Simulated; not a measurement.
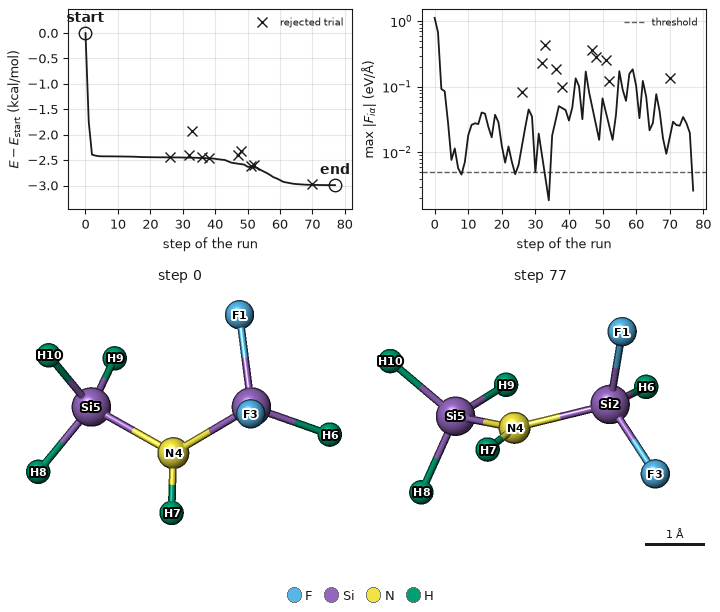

First and last geometry of a relaxation of Si2NH5F2, with the history of the run. Style: ball-and-stick. Shown at a tilt.

The start comes from PBE-D4/def2-SVP.

Level of theory: RKS PBE0-D4/def2-TZVP. Settings: force threshold 0.005 eV/Å; at most 150 steps.

Question: Did the run converge, and what did it change?

Answer: It converged. The largest move after the best rigid fit is that of H7, 1.85 Å. By element the largest moves are H 1.85 Å, F 1.59 Å, N 0.74 Å, Si 0.23 Å. Among the contacts that change: F1–Si2 1.631 → 1.588 Å, N4–Si5 1.772 → 1.735 Å, Si2–N4 1.716 → 1.693 Å, Si2–H6 1.488 → 1.469 Å. Bond angles that change, for instance: F1–Si2–N4 104.7° → 112.2°, N4–Si5–H8 106.0° → 110.9°, N4–Si5–H9 111.5° → 106.8°. Among other motions, groups turn about Si2–N4 by about 120°, N4–Si5 by about 60°. After 67 accepted moves (77 points after the start) the energy has fallen by 2.99 kcal/mol. The largest force component goes from 1.1 to 0.0026 eV/Å. The line search rejected the trial steps at points 26, 32, 33, 36, 38, 47, 48, 51 and more of the run, counted from 0. The forces were under the threshold at step 8 (counted from 0), but the run went on from there.

```
step  E − E(0), kcal/mol  largest force component, eV/Å      note
   0                0.00                         1.1271          
   1               -1.74                         0.6824          
   2               -2.39                         0.0930          
   3               -2.41                         0.0856          
   4               -2.42                         0.0283          
   5               -2.42                         0.0077          
   6               -2.43                         0.0115          
   7               -2.43                         0.0057          
   8               -2.43                         0.0046          
   9               -2.43                         0.0071          
  10               -2.43                         0.0182          
  14               -2.43                         0.0407          
  17               -2.44                         0.0170          
  21               -2.44                         0.0070          
  24               -2.44                         0.0047          
  28               -2.45                         0.0452          
  31               -2.45                         0.0194          
  35               -2.46                         0.0182          
  38               -2.46                         0.0992  rejected
  42               -2.49                         0.1348          
  45               -2.55                         0.1713          
  49               -2.59                         0.0156          
  52               -2.60                         0.1246  rejected
  56               -2.75                         0.0906          
  59               -2.86                         0.1852          
  63               -2.95                         0.0710          
  66               -2.97                         0.0774          
  70               -2.98                         0.1347  rejected
  73               -2.99                         0.0256          
  77               -2.99                         0.0026
```

The PBE0-D4/def2-TZVP relaxation behind this (10 atoms in its input) needed 3.5 min of wall time on 4 threads of Arm Neoverse V2. The command was `dft run in.yaml --threads 4 --pin off --events-out ev --progress --plain --max-ram 10444MiB`. The host was shared with other jobs. The program was a development build.
